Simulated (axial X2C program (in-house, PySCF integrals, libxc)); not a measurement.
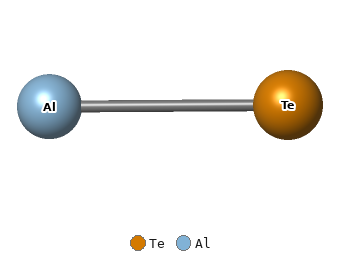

*The molecule at the reference distance of 2.607 Å.*

# Relativistic diatomic calculation for TeAl⁺

System: TeAl⁺, single determinant with Ω = 2.
Method: B97-3, two-component X2C with atomic mean-field Coulomb and Gaunt terms, Te dyall-cv3z, Al dyall-v3z (cores contracted) (axial X2C program (in-house, PySCF integrals, libxc)).

## Input file
```
{"zs": [52, 13], "q": 1, "bas": ["dyall-cv3z", "dyall-v3z"], "levels": ["PBE0", "HF", "B97-3"], "cc": true, "r0": 2.41, "thr": -1.0, "nmax": 90, "npts": 10, "nst": 2, "ntry": 6}
```

The line is the task of a batch: nuclear charges, charge, bases, the levels to run, a first guess of the distance and further settings. This report covers B97-3 with spin-orbit coupling. The log is that of the reference distance 2.607 Å.

Hardware: 1 thread of Arm Neoverse V2, 24 GiB of memory available, shared host.

Launched within a batch (the task file carries these settings):
```bash
python <driver script> task.json out
```

## The program's output
```
two-component X2C + atomic mean field  B97-3
basis functions 173  fitting functions 938  grid points 5082
iter        total energy     max residual
   1      -7033.130820984     5.43e-02
   2      -7033.131419648     1.99e-03
   3      -7033.131441353     5.61e-03
   4      -7033.131465827     4.99e-04
   5      -7033.131467619     8.15e-04
   6      -7033.131468663     4.41e-05
   7      -7033.131468727     3.56e-05
   8      -7033.131468738     1.47e-05
   9      -7033.131468741     3.57e-06
converged
one-electron -9910.42626974  Coulomb 2939.75019671  exact exchange -51.87380740  xc functional -143.72560523  nuclear repulsion 137.21664541  atomic mean-field constant -4.07262849
```

## The points of the curve

| R (Å) | E (hartree) | dipole (D; origin at the first atom, positive when the second is positive) | highest filled (eV) | lowest empty (eV) |
| --- | --- | --- | --- | --- |
| 2.268 | −7033.112405 | 6.96 | −12.49 | −10.32 |
| 2.372 | −7033.123870 | 7.44 | −12.41 | −10.08 |
| 2.451 | −7033.128496 | 7.78 | −12.30 | −9.92 |
| 2.529 | −7033.130797 | 8.11 | −12.18 | −9.76 |
| 2.607 | −7033.131469 | 8.44 | −12.06 | −9.74 |
| 2.698 | −7033.130950 | 8.81 | −11.93 | −9.74 |
| 2.789 | −7033.129609 | 9.19 | −11.81 | −9.72 |
| 2.907 | −7033.127313 | 9.70 | −11.66 | −9.67 |
| 3.050 | −7033.124301 | 10.39 | −11.48 | −9.56 |
| 3.259 | −7033.120199 | 11.52 | −11.22 | −9.33 |

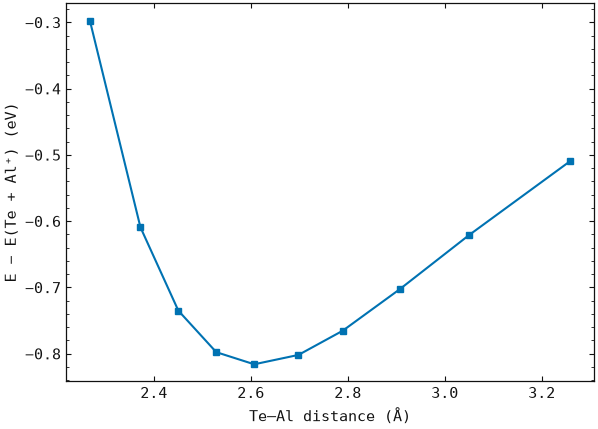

*Energy at 10 bond lengths, for one set of occupations held fixed; the line joins the points.*

A polynomial of degree 6 through 9 points gives rₑ = 2.612 Å, ωₑ = 234.8 cm⁻¹, ωₑxₑ = 3.0 cm⁻¹ and Bₑ = 0.1106 cm⁻¹. The minimum lies 0.82 eV below Te + Al⁺, each computed as one determinant at the same level.

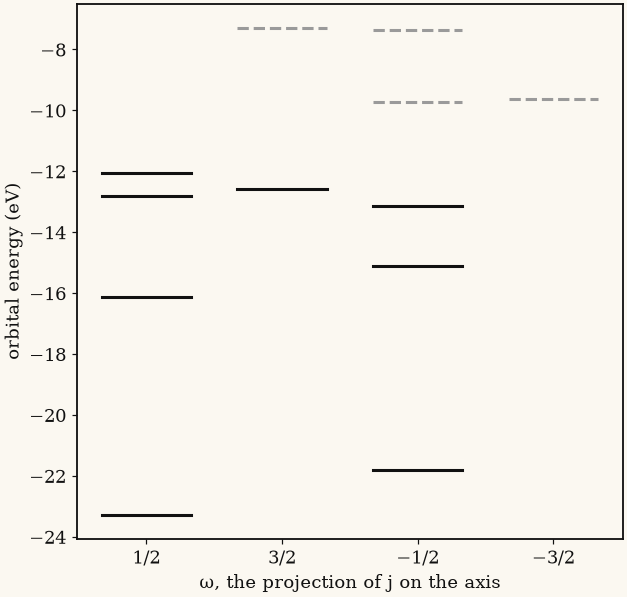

*Orbital energies near the frontier at 2.61 Å, filled (solid) and empty (dashed).*

The highest filled spinor (1/2; 78 % Te p, 14 % Al p) lies at −12.06 eV, the lowest empty one (−1/2; 38 % Te p, 32 % Al p) at −9.74 eV.

## Key numbers

```tsv
quantity	value
outcome	converged
bond length rₑ	2.612 Å
ωₑ	234.8 cm⁻¹
energy at the minimum	−7033.13147 hartree
depth below the fragments	0.82 eV
wall time	7.2 s
peak memory	0.53 GiB
```
